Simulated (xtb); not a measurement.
CH4GeN: energy and gradient calculation

The run: energy and gradient calculation of CH4GeN, multiplicity 2, SMILES N=[C][GeH3]. Method and program: GFN2-xTB (xtb 6.7.1).

The geometry comes from this level: GFN2-xTB.

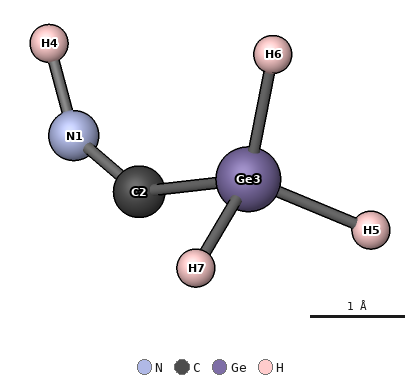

Figure 1. The input geometry (ball-and-stick view, seen at a tilt; atoms are numbered from 1 in the order of the input). Sticks mark near contacts. Bond lengths as drawn: C–Ge 1.93 Å, C–N 1.21 Å, Ge–H 1.49 to 1.52 Å and H–N 1.02 Å.

The input (mol.coord):
```
$coord
     -1.256233235867     -3.683832107345      0.035715823755  n
      0.110152135804     -1.936515743472     -0.516934581391  c
      0.759386443181      1.640414557004     -0.158888172559  ge
     -2.788479869498     -3.793190558178      1.191113273613  h
      0.662292314898      2.624205977484     -2.798041883688  h
     -0.899660813412      3.303619211071      1.478276055511  h
      3.412561922155      1.845279766175      0.768759484759  h
$end
```

Hardware: 1 thread of Intel Xeon (Emerald Rapids), 450 GiB of memory available, shared host.

Command:
```bash
xtb mol.coord --grad --chrg 0 --uhf 1 > xtb.out 2> xtb.err
```

The program's output:
```
* xtb version 6.7.1
   ID    Z sym.   atoms
    1    7 n      1
    2    6 c      2
    3   32 ge     3
    4    1 h      4-7

           -------------------------------------------------
          |                Calculation Setup                |
           -------------------------------------------------

          program call               : xtb mol.coord --grad --chrg 0 --uhf 1
          coordinate file            : mol.coord
          omp threads                :                     1

           -------------------------------------------------
          |                 G F N 2 - x T B                 |
           -------------------------------------------------

      * Hamiltonian:
        H0-scaling (s, p, d)           1.850000    2.230000    2.230000
        zeta-weighting                 0.500000
      * Dispersion:
        s8                             2.700000
        a1                             0.520000
        a2                             5.000000
        s9                             5.000000
      * Repulsion:
        kExp                           1.500000    1.000000
        rExp                           1.000000
      * Coulomb:
        alpha                          2.000000
        third order                    shell-resolved
        anisotropic                    true
        a3                             3.000000
        a5                             4.000000
        cn-shift                       1.200000
        cn-exp                         4.000000
        max-rad                        5.000000

          ...................................................
          :                      SETUP                      :
          :.................................................:
          :  # basis functions                  22          :
          :  # atomic orbitals                  21          :
          :  # shells                           11          :
          :  # electrons                        17          :
          :  max. iterations                   250          :
          :  Hamiltonian                  GFN2-xTB          :
          :  restarted?                      false          :
          :  GBSA solvation                  false          :
          :  PC potential                    false          :
          :  electronic temp.          300.0000000     K    :
          :  accuracy                    1.0000000          :
          :  -> integral cutoff          0.2500000E+02      :
          :  -> integral neglect         0.1000000E-07      :
          :  -> SCF convergence          0.1000000E-05 Eh   :
          :  -> wf. convergence          0.1000000E-03 e    :
          :  Broyden damping             0.4000000          :
          :  net charge                          0          :
          :  unpaired electrons                  1          :
          ...................................................

 iter      E             dE          RMSdq      gap      omega  full diag
   1     -8.8065331 -0.880653E+01  0.101E+01    2.01       0.0  T
   2     -8.8646619 -0.581288E-01  0.740E+00    1.55       1.0  T
   3     -9.0118273 -0.147165E+00  0.246E+00    1.73       1.0  T
   4     -9.0023492  0.947813E-02  0.234E+00    1.61       1.0  T
   5     -9.0097352 -0.738608E-02  0.887E-01    1.63       1.0  T
   6     -9.0135014 -0.376621E-02  0.177E-01    1.64       1.0  T
   7     -9.0135405 -0.390409E-04  0.834E-02    1.64       1.0  T
   8     -9.0135767 -0.362495E-04  0.296E-02    1.64       1.3  T
   9     -9.0135794 -0.265928E-05  0.597E-03    1.64       6.3  T
  10     -9.0135794 -0.483969E-07  0.106E-03    1.64      35.8  T
  11     -9.0135794  0.833449E-10  0.444E-04    1.64      85.1  T
  12     -9.0135794 -0.133226E-08  0.883E-05    1.64     428.0  T

   *** convergence criteria satisfied after 12 iterations ***

         #    Occupation            Energy/Eh            Energy/eV
      -------------------------------------------------------------
         1        2.0000           -0.6458972             -17.5758
       ...           ...                  ...                  ...
         3        2.0000           -0.5623486             -15.3023
         4        2.0000           -0.4892186             -13.3123
         5        2.0000           -0.4849733             -13.1968
         6        2.0000           -0.4533113             -12.3352
         7        2.0000           -0.4385451             -11.9334
         8        2.0000           -0.4290213             -11.6743
         9        1.0000           -0.3097984              -8.4300 (HOMO)
        10                         -0.2495569              -6.7908 (LUMO)
        11                         -0.1117982              -3.0422
        12                         -0.1039880              -2.8297
        13                         -0.0981274              -2.6702
        14                         -0.0111705              -0.3040
       ...                                ...                  ...
        21                          1.0216982              27.8018
      -------------------------------------------------------------
                  HL-Gap            0.0602415 Eh            1.6393 eV
             Fermi-level           -0.3245437 Eh           -8.8313 eV

 SCC (total)                   0 d,  0 h,  0 min,  0.003 sec
 SCC setup                      ...        0 min,  0.000 sec (  2.094%)
 Dispersion                     ...        0 min,  0.000 sec (  0.899%)
 classical contributions        ...        0 min,  0.000 sec (  0.443%)
 integral evaluation            ...        0 min,  0.000 sec ( 14.226%)
 iterations                     ...        0 min,  0.002 sec ( 56.489%)
 molecular gradient             ...        0 min,  0.001 sec ( 23.508%)
 printout                       ...        0 min,  0.000 sec (  2.090%)

         :::::::::::::::::::::::::::::::::::::::::::::::::::::
         ::                     SUMMARY                     ::
         :::::::::::::::::::::::::::::::::::::::::::::::::::::
         :: total energy              -8.902898326093 Eh    ::
         :: gradient norm              0.001367373106 Eh/a0 ::
         :: HOMO-LUMO gap              1.639254521946 eV    ::
         ::.................................................::
         :: SCC energy                -9.013578513195 Eh    ::
         :: -> isotropic ES            0.002403365701 Eh    ::
         :: -> anisotropic ES          0.001665984773 Eh    ::
         :: -> anisotropic XC          0.009952145960 Eh    ::
         :: -> dispersion             -0.002904753529 Eh    ::
         :: repulsion energy           0.110680187102 Eh    ::
         :: add. restraining           0.000000000000 Eh    ::
         :: total charge               0.000000000000 e     ::
         :::::::::::::::::::::::::::::::::::::::::::::::::::::

           -------------------------------------------------
          |                Property Printout                |
           -------------------------------------------------

    * Orbital Energies and Occupations

         #    Occupation            Energy/Eh            Energy/eV
      -------------------------------------------------------------
         1        2.0000           -0.6458972             -17.5758
         2        2.0000           -0.6223111             -16.9339
         3        2.0000           -0.5623486             -15.3023
         4        2.0000           -0.4892186             -13.3123
         5        2.0000           -0.4849733             -13.1968
         6        2.0000           -0.4533113             -12.3352
         7        2.0000           -0.4385451             -11.9334
         8        2.0000           -0.4290213             -11.6743
         9        1.0000           -0.3097984              -8.4300 (HOMO)
        10                         -0.2495569              -6.7908 (LUMO)
        11                         -0.1117982              -3.0422
        12                         -0.1039880              -2.8297
        13                         -0.0981274              -2.6702
        14                         -0.0111705              -0.3040
        15                          0.0520258               1.4157
        16                          0.0684245               1.8619
        17                          0.1745206               4.7489
        18                          0.7202995              19.6003
        19                          0.8119679              22.0948
        20                          1.0112759              27.5182
        21                          1.0216982              27.8018
      -------------------------------------------------------------
                  HL-Gap            0.0602415 Eh            1.6393 eV
             Fermi-level           -0.3245437 Eh           -8.8313 eV

     #   Z          covCN         q      C6AA      α(0)
     1   7 n        1.773    -0.194    25.987     7.549
     2   6 c        1.803    -0.003    31.287     9.039
     3  32 ge       3.709     0.086   170.149    23.420
     4   1 h        0.860     0.169     1.276     1.769
     5   1 h        0.940    -0.023     3.482     2.917
     6   1 h        0.934    -0.015     3.331     2.854
     7   1 h        0.940    -0.021     3.446     2.902

 Mol. C6AA /au·bohr⁶  :        918.572455
 Mol. C8AA /au·bohr⁸  :      40717.993491
 Mol. α(0) /au        :         50.450111

Wiberg/Mayer (AO) data.
largest (>0.10) Wiberg bond orders for each atom

 ---------------------------------------------------------------------------
     #   Z sym  total        # sym  WBO       # sym  WBO       # sym  WBO
 ---------------------------------------------------------------------------
     1   7 n    3.342 --     2 c    2.323     4 h    0.907
     2   6 c    3.497 --     1 n    2.323     3 ge   1.007
     3  32 ge   3.671 --     2 c    1.007     5 h    0.866     7 h    0.866
                             6 h    0.836
     4   1 h    0.967 --     1 n    0.907
     5   1 h    0.999 --     3 ge   0.866
     6   1 h    0.997 --     3 ge   0.836
     7   1 h    1.000 --     3 ge   0.866
 ---------------------------------------------------------------------------

Topologies differ in total number of bonds
Writing topology from bond orders to xtbtopo.mol

molecular dipole:
                 x           y           z       tot (Debye)
 q only:       -0.238       0.069       0.208
   full:       -0.497       0.283       0.468       1.879
molecular quadrupole (traceless):
                xx          xy          yy          xz          yz          zz
 q only:        0.967       1.317      -0.767      -0.836      -1.054      -0.199
  q+dip:        1.982       2.210      -1.910      -1.490      -1.953      -0.072
   full:        2.317       2.073      -2.849      -0.965      -2.404       0.532

           -------------------------------------------------
          | TOTAL ENERGY               -8.902898326093 Eh   |
          | GRADIENT NORM               0.001367373106 Eh/α |
          | HOMO-LUMO GAP               1.639254521946 eV   |
           -------------------------------------------------

------------------------------------------------------------------------
------------------------------------------------------------------------
 total:
 *  cpu-time:     0 d,  0 h,  0 min,  0.012 sec
 * ratio c/w:     0.987 speedup
 SCF:
 *  cpu-time:     0 d,  0 h,  0 min,  0.003 sec
 * ratio c/w:     1.000 speedup
```

Standard error:
```
normal termination of xtb
```

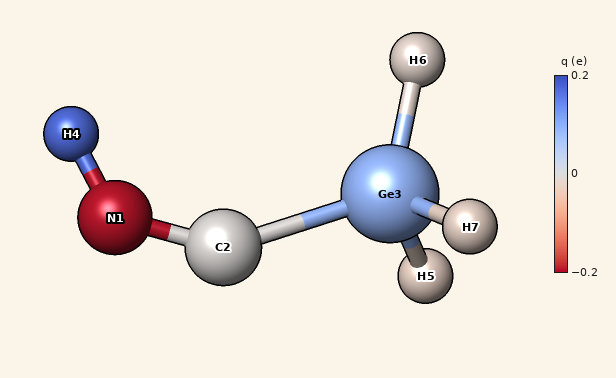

Figure 2. Mulliken charges, as the colour of each atom (ball-and-stick view, seen at a tilt; atoms are numbered from 1 in the order of the input). By element: N −0.19, C 0.00, Ge +0.09 and H −0.02 to +0.17 e.

Results in brief:

```json
{"quantity": "outcome", "value": "converged"}
{"quantity": "electrons treated", "value": "17"}
{"quantity": "total energy", "value": "−8.902898 hartree"}
{"quantity": "dispersion energy", "value": "−0.002905 hartree"}
{"quantity": "basis functions", "value": "22"}
{"quantity": "largest force", "value": "0.054 eV/Å"}
{"quantity": "dipole moment", "value": "1.88 D"}
{"quantity": "peak memory", "value": "0.07 GiB"}
```
